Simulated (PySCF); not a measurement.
**C₄H₇FOSi: density, localisation and related maps**

```xyz
14

O    -1.6992   -1.0524   -0.1109
C    -1.0295   -0.0736   -0.3394
Si   -1.8473    1.6253   -0.7380
C     0.4910   -0.0994   -0.3279
C     1.0530   -1.3180    0.3232
C     1.9423   -1.3004    1.2979
F     2.4685   -0.1513    1.7675
H    -1.0508    2.2515   -1.7946
H    -1.7701    2.4176    0.4881
H    -3.2211    1.3828   -1.1564
H     0.7896   -0.0618   -1.3815
H     0.8602    0.8090    0.1516
H     0.6623   -2.2679   -0.0057
H     2.3505   -2.1618    1.8038
```

Geometry: GFN2-xTB.

Theory: PBE0/def2-SVPD, SCF density, gas phase in PySCF 2.14.0.

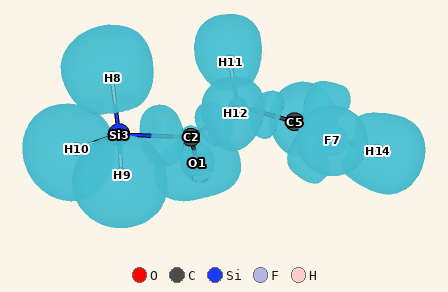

Figure 1. Isosurface of the electron localisation function at 0.75 (cyan), seen from one side. Core shells and regions of very low density are left out.

Describe the localisation domains.

Answer. At this value the surface marks out three regions between bonded C–C atoms (shared pairs), one region between bonded C–Si atoms (shared pairs), seven regions around hydrogen nuclei, one region on F in which the atom's valence shell and bonds are merged and one region on O in which the atom's valence shell and bonds are merged. Along the contacts the grid gives the following. C–O (1.21 Å): the ELF peaks at about 0.85 between the atoms (a multiple bond). C–C (1.32 Å): the ELF peaks at about 0.90 between the atoms; a multiple bond.

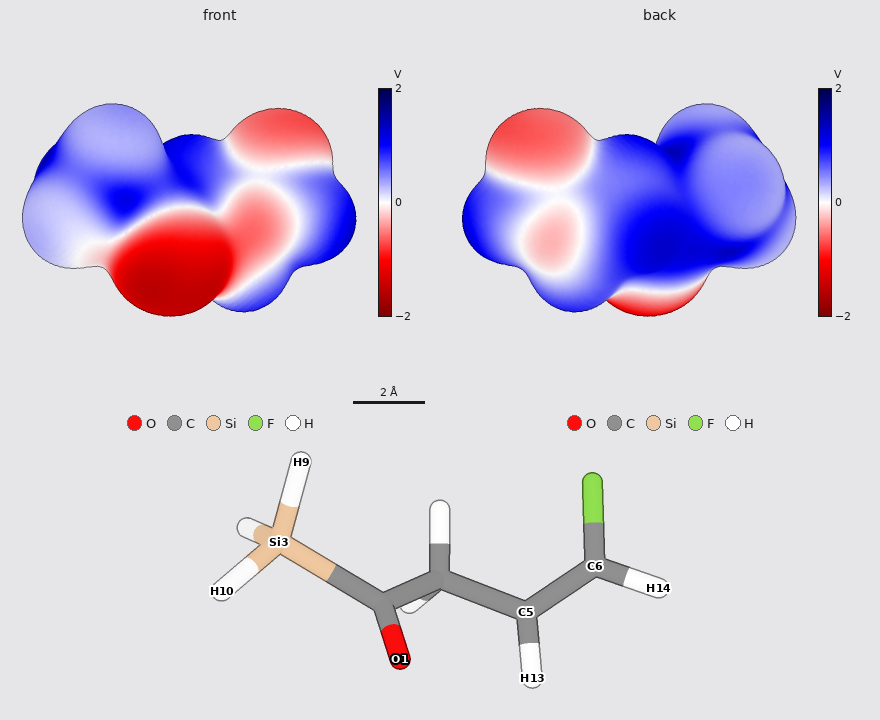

Figure 2. The electrostatic potential painted on the density surface at 0.002 e/bohr³, seen from the front and from behind; red is negative and blue positive. The bare structure is drawn below in the same view.

Describe the electrostatic potential map.

Answer. The most negative region (about −1.5 V, or −35 kcal/mol for a unit charge) lies over O1, the most positive (about +1.4 V, or +32 kcal/mol for a unit charge) over Si3. O1 is a likely acceptor of a hydrogen bond.

What dipole moment does the calculation give?

Answer. Its dipole moment is 1.60 D.

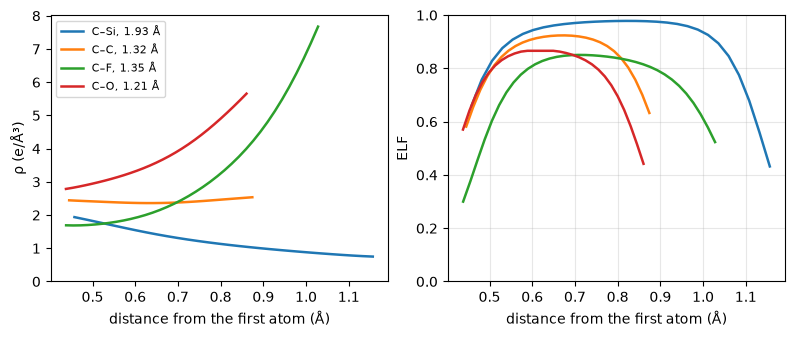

Figure 3. Electron density and electron localisation function along straight lines between neighbouring atoms. The curves leave out the atomic cores.

What kind of bonding do the profiles show?

Answer. C–Si (1.93 Å): ρ at the midpoint is about 0.92 e/Å³; the ELF peaks at about 1 between the atoms, as expected for a covalent bond.
C–C (1.32 Å): ρ at the midpoint is about 2.4 e/Å³; the ELF peaks at about 0.90 between the atoms; a short, multiple covalent bond.
C–F (1.35 Å): the density is about 2.2 e/Å³ at the midpoint, with its minimum of 1.7 e/Å³ about 0.5 Å from C; the ELF peaks at about 0.85 between the atoms; a shared but strongly polarised pair.
C–O (1.21 Å): ρ is about 3.3 e/Å³ halfway; the ELF peaks at about 0.85 between the atoms: a multiple bond.

The TDDFT PBE0/def2-SVPD run behind this (14 atoms in its input) needed 99 s (wall time) on one thread of Intel Xeon at 2.5 GHz, with a peak memory of 0.84 GiB. The host was shared, so the time is rough.
